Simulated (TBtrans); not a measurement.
# Eigenchannels: CO in line between two K chains

The transmission of CO in line between two K chains is taken apart here into eigenchannels, independent ways through the junction (PBEsol in SIESTA and TBtrans, SZP basis). They are numbered by size at each energy, so that one number can stand for different waves at different energies. Both spins are treated alike.

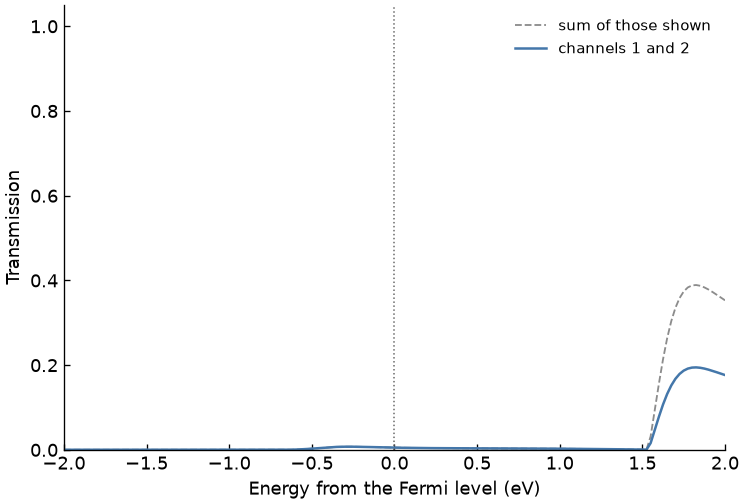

In this window channel 2 passes more than a tenth only from 1.62 eV on.

Unless a measurement is named, the values are calculated.

Cost of the run (TBtrans, transmission, PBEsol, K8CO, 10 atoms, k-mesh 1×1×2, basis SZP, transverse mesh 1×1): 0.67 s of wall time on 4 MPI ranks of Arm Neoverse V2, shared host. The earlier runs whose files it reads are not counted.
